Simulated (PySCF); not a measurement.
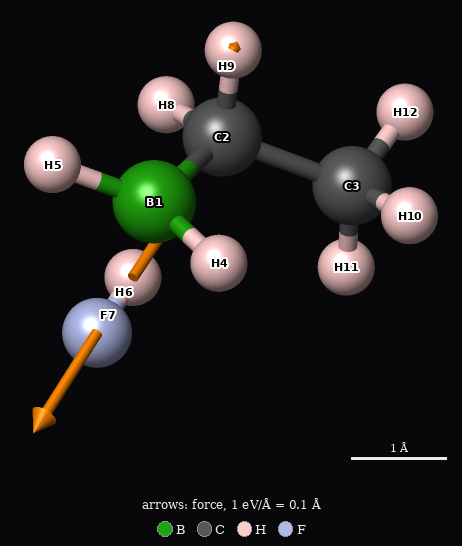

Starting geometry of C2H8BF (started from a transition state, displaced along its imaginary mode) with the computed forces as orange arrows. A ball-and-stick model, seen from a free direction.

Theory: PySCF 2.14.0, RKS PBE0-D4/def2-TZVP, density fitting. 

Q: Is this structure relaxed? If not, where do the atoms go?

A: It isn't relaxed: the largest force vector, on F7, is 14.00 eV/Å. The final displacements have little in common with the starting forces (cosine between the two patterns 0.05). The atom that moves furthest after the best rigid fit is H6 (0.85 Å). By element the largest moves are H 0.85 Å, F 0.32 Å, C 0.24 Å, B 0.17 Å. Among the contacts that change: B1–H6 1.699 → 2.661 Å, B1–F7 1.862 → 2.340 Å, H6–F7 0.795 → 0.923 Å, C2–H9 1.083 → 1.106 Å. Bond angles that change, for instance: B1–C2–H9 90.4° → 101.4°, B1–C2–H8 120.2° → 112.2°, C2–B1–H4 117.5° → 120.3°. Over 27 geometry steps the energy falls by 29.0 kcal/mol.

The PBE0-D4/def2-TZVP run behind this (12 atoms in its input) took 8.9 min on 4 threads of Intel Xeon at 2.5 GHz. The host was shared, so the time is rough.
